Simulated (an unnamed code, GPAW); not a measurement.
# Screening of a field by Te/Al(100), part 3 of 3

Wanted: the out-of-plane polarisability of Te/Al(100).

GPAW 26.7.0 and the unnamed code; unnamed-code plane waves; slab in vacuum with a dipole correction, relaxation (the session's first sound run).

So far. Step 8 (Field on): The dipole is now 0.0428 e Å, against -0.014 in the run without a field.

## 9. Field on

Level of this step: GPAW, PAW setups; slab in vacuum (GPAW).

run.py

```python
import json
import numpy as np
from ase import Atoms
from gpaw import GPAW, PW
from gpaw.external import ConstantElectricField

slab = Atoms(
    ['Al', 'Al', 'Al', 'Al', 'Te'],
    positions=[
        [1.43189, 1.43189, 7.00000],
        [0.00000, 0.00000, 9.02500],
        [1.43189, 1.43189, 11.08030],
        [0.00000, 0.00000, 13.19464],
        [1.43189, 1.43189, 16.32997]],
    cell=[[2.86378, 0.0, 0.0], [0.0, 2.86378, 0.0], [0.0, 0.0, 21.89023]],
    pbc=[True, True, False])

slab.calc = GPAW(mode=PW(400), xc='PBE', kpts={'size': (11, 11, 1), 'gamma': True},
                 occupations={'name': 'fermi-dirac', 'width': 0.1}, nbands='200%',
                 convergence={'density': 1e-05}, maxiter=200,
                 poissonsolver={'dipolelayer': 'xy'},
                 external=ConstantElectricField(0.2, [0, 0, 1]),
                 symmetry={'tolerance': 1e-3}, txt='slab.txt')
result = {}
energy = slab.get_potential_energy()
fermi = slab.calc.get_fermi_level()
v = slab.calc.get_electrostatic_potential().mean((0, 1)) - fermi
n = slab.calc.get_pseudo_density().mean((0, 1))
L = slab.cell[2, 2]
z = np.arange(len(v)) * L / len(v)
low, high = slab.positions[:, 2].min(), slab.positions[:, 2].max()
below, above = np.interp([low - 4.8, high + 4.8], z, v)
slopes = [np.interp(x, z, np.gradient(v, z)) for x in (low - 4.8, high + 4.8)]
eps = np.array([[slab.calc.get_eigenvalues(k, s) for k in range(len(slab.calc.get_ibz_k_points()))]
                for s in range(slab.calc.get_number_of_spins())]) - fermi
top, bottom = eps[eps < 0].max(), eps[eps > 0].min()
dipole = slab.get_dipole_moment()[2]
print(f'energy {energy:.4f} eV, Fermi level {fermi:.4f} eV, dipole {dipole:.5f} e A')
print(f'potential 4.8 A off the faces, from the Fermi level: lower {below:.4f} eV, upper {above:.4f} eV')
print(f'slope of the potential there: lower {slopes[0]:.5f}, upper {slopes[1]:.5f} eV/A')
print(f'nearest levels on the mesh: {top:.4f} and {bottom:.4f} eV')
print('magnetic moment', round(slab.get_magnetic_moment(), 3))
result.update(energy=energy, fermi=fermi, dipole=dipole, below=below, above=above, slopes=slopes, edges=[top, bottom],
              z=z.tolist(), v=v.tolist(), n=n.tolist(), positions=slab.positions.tolist(),
              forces=slab.get_forces(apply_constraint=False).tolist(), moments=slab.get_magnetic_moments().tolist())
json.dump(result, open('result.json', 'w'))
```

Launch:

```
> OMP_NUM_THREADS=1 OPENBLAS_NUM_THREADS=1 python run.py
```

Output:

```text
energy -16.9463 eV, Fermi level 1.8546 eV, dipole 0.09969 e A
potential 4.8 A off the faces, from the Fermi level: lower 5.4810 eV, upper 3.2810 eV
slope of the potential there: lower -0.00077, upper -0.00003 eV/A
nearest levels on the mesh: -0.0089 and 0.0112 eV
magnetic moment 0.0
```

The dipole is now 0.0997 e Å, against -0.014 in the run without a field.

## 10. In a field

run.py: that of step 9 with these lines changed.

```diff
@@ -21,3 +21,3 @@
                  poissonsolver={'dipolelayer': 'xy'},
-                 external=ConstantElectricField(0.2, [0, 0, 1]),
+                 external=ConstantElectricField(0.3, [0, 0, 1]),
                  symmetry={'tolerance': 1e-3}, txt='slab.txt')
```

Output:

```text
energy -16.9590 eV, Fermi level 1.8805 eV, dipole 0.15669 e A
potential 4.8 A off the faces, from the Fermi level: lower 6.0493 eV, upper 2.5914 eV
slope of the potential there: lower -0.00082, upper -0.00023 eV/A
nearest levels on the mesh: -0.0068 and 0.0105 eV
magnetic moment 0.0
```

The electrostatic potential energy of an electron (without an applied field's), less the Fermi level, planar mean oscillates, so the rows of the table below give means over windows of 2 Å about each position, cut where the curve ends. Its maxima inside the range that stand out by 2 % of the span (Å: eV): 1.4: 6.05, 8.0: -1.18, 10.0: -1.55, 12.1: -1.85, 14.7: 1.45. Its minima: 7.0: -12.1, 9.1: -12.8, 11.0: -13.5, 13.2: -14.0, 16.4: -30.6.

The electrostatic potential energy of an electron (without an applied field's), less the Fermi level, planar mean by z; means over each step:

```
z (Å)  electrostatic potential energy of an electron (without an applied field's), less the Fermi level, planar mean (eV)
    0                                                                                                                5.73
    2                                                                                                                6.05
    4                                                                                                                5.97
    6                                                                                                              -0.295
    8                                                                                                               -6.15
   10                                                                                                               -6.52
   12                                                                                                               -6.71
   14                                                                                                               -4.58
   16                                                                                                               -15.4
   18                                                                                                               0.293
   20                                                                                                                2.58
```

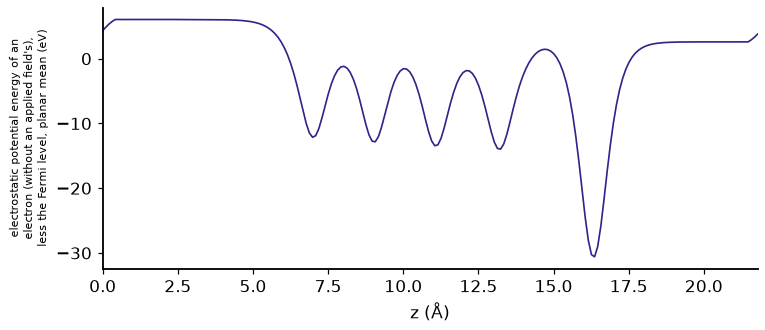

Electrostatic potential energy of an electron (without an applied field's), less the Fermi level, planar mean against z.

The dipole is now 0.157 e Å, against -0.014 in the run without a field.

## 11. The series

The members are put on one axis.

This step: induced dipole against applied field (GPAW 26.7.0).

The dipole along the normal by field:

```
field (V/Å)  dipole along the normal (e·Å)
     -0.200                         -0.128
     -0.100                        -0.0710
     -0.050                        -0.0426
      0.000                        -0.0144
      0.050                         0.0143
      0.100                         0.0428
      0.200                         0.0997
      0.300                          0.157
```

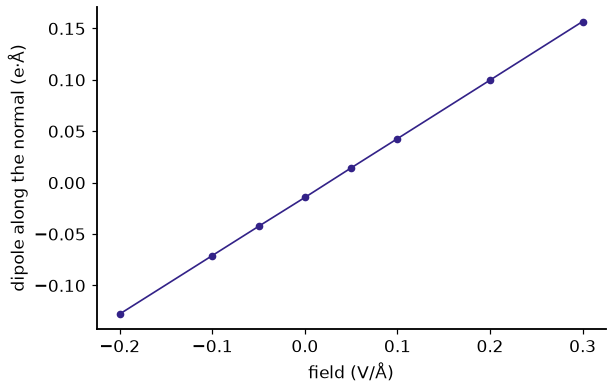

Dipole along the normal, plotted against field.

## 12. Results

```yaml
work_function_upper_and_lower_face: 4.665 and 4.352 eV
dipole_along_the_normal: -0.0144 e Å
induced_dipole_per_field: 0.569 e Å per V/Å
out_of_plane_polarisability_per_area_alpha_eps_0_a: 12.6 Å
```

The field induces 0.569 e Å per V/Å, a polarisable thickness α/(ε0 A) of 12.6 Å beside 9.33 Å between the outermost nuclei. A perfect conductor would give the distance between its two image planes; a dielectric of thickness t gives t(1 - 1/ε). The two faces differ by 0.31 eV, the step that the slab's dipole makes (e p/(ε0 A) gives 0.32 eV), so the dipole layer is needed. The induced dipole is linear in the field over this range. The cell of 8.20 Å² holds one Te, started on one chosen site; other sites and coverages weren't tried. The in-plane lattice was kept as typed, which isn't the functional's own and leaves some strain; spin-orbit coupling and temperature are left out.

[Logs are printed without paths, hosts, clocks, repeated set-up lines and the standing remarks that a program may print on its own settings, such as how far it seeks lower states.]

[Hosts, paths, dates, database ids (printed as entryN), source tags and the programs' standing remarks are cut or masked in the printed files.]
